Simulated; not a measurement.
**CaTlBr3: density, localisation and related maps**

The calculation's input:

```
crystal:
  lattice:
    - [5.8562919815, 0.0, 0.0]
    - [0.0, 5.8562919815, 0.0]
    - [0.0, 0.0, 5.5638468718]
  atoms:
    - { symbol: Tl, position: [0.0, 0.0, 0.0] }
    - { symbol: Ca, position: [0.5, 0.5, 0.5] }
    - { symbol: Br, position: [0.5, 0.5, 0.0] }
    - { symbol: Br, position: [0.5, 0.0, 0.5] }
    - { symbol: Br, position: [0.0, 0.5, 0.5] }
kpoints:
  mp_grid: { grid: [4, 4, 4] }
  band_path:
    path:
      - [0.0, 0.0, 0.0]
      - [0.0, 0.5, 0.0]
      - [0.5, 0.5, 0.0]
      - [0.5, 0.5, 0.5]
      - [0.0, 0.5, 0.5]
      - [0.0, 0.0, 0.5]
    npoints: 1
hamiltonian:
  xc: pbe
scf:
  occupations: { method: fermi_dirac, width: 0.02 }
  n_extra_bands: 5
output:
  forces: true
  stress: true
  eigenvalues: true
  write_density: true
  write_potential: true
  elf: true
  volumetric_format: npy
```

Launched as:

```sh
dft run input.yaml --threads 4 --pin off --max-ram 4608MiB --backend cpu --events-out ev --progress --plain --runs-dir out
```

Below, planes, directions and counts refer to the conventional cell (a = 5.86 Å, b = 5.86 Å, c = 5.56 Å, α = 90.00°, β = 90.00°, γ = 90.00°).

Space group P4/mmm; started from the cubic perovskite prototype, which need not be the ambient phase; changed on purpose from its base cell (epitaxial xy strain +4.0%).

All numbers below come from DFT, PBE, plane waves, PAW.

Core electrons are frozen (PAW), and the valence fields are smoothed inside the atomic spheres.

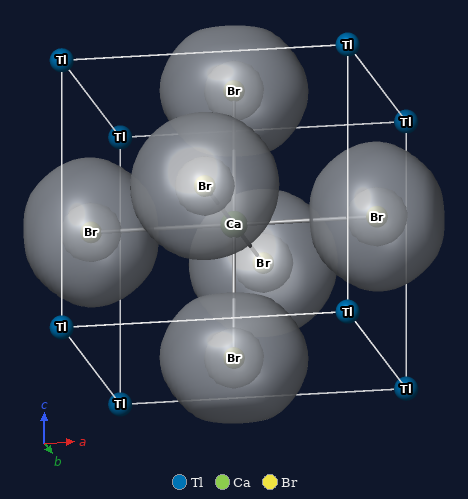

Figure 1. Isosurface of the ELF at 0.65 (grey), seen at an oblique angle. Core shells and regions of very low density are left out. Sticks mark near contacts.

Describe the localisation domains.

The surface consists of three regions wrapped around Br (the valence shell of each), counted in one cell of 5 atoms. Regions shared between cells count once.


Ca–Br (2.78 Å): the ELF is about 0.35 at the midpoint; a largely ionic contact. Tl–Br (4.04 Å): the ELF is about 0.05 at the midpoint: no localised pair shows between them.

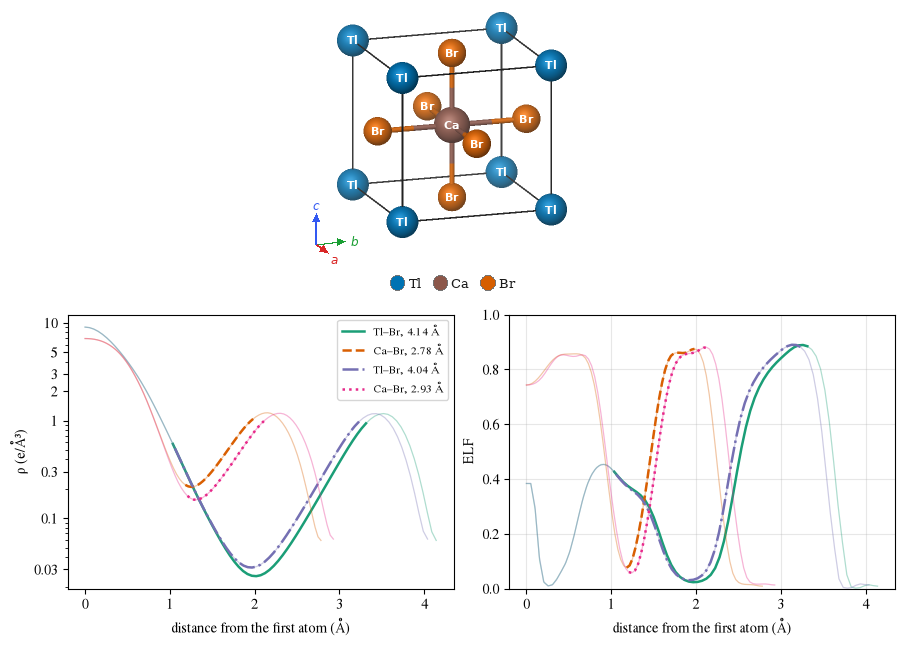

Figure 2. Valence pseudo-density and ELF along straight lines between neighbouring atoms. Thin, pale parts lie inside the atomic spheres. The structure is drawn too.

What can be read from the curves?

Tl–Br (4.14 Å): ρ at the midpoint is about 0.03 e/Å³; the ELF is about 0 at the midpoint; no localised pair shows between them.
Ca–Br (2.78 Å): the density is about 0.24 e/Å³ at the midpoint, with its minimum of 0.21 e/Å³ about 1.3 Å from Ca; the ELF is about 0.35 at the midpoint; an ionic contact with no shared pair.
Tl–Br (4.04 Å): ρ at the midpoint is about 0.03 e/Å³; the ELF is about 0.05 at the midpoint; no shared electron pair shows on this line.
Ca–Br (2.93 Å): the density is about 0.18 e/Å³ at the midpoint, with its minimum of 0.15 e/Å³ about 1.3 Å from Ca; the ELF is about 0.30 at the midpoint; an ionic contact with no shared pair.

Does the calculation make it a metal, or give it a gap?

It is gapped, with a Kohn–Sham gap of 3.1 eV on the k-point mesh, an upper bound to the gap of this method.

The PBE single point behind this (5 atoms in its input) took 2.2 s on 4 threads of Arm Neoverse V1, with a peak memory of 0.5 GiB. The host was shared, so the time is rough. The program was a development build.
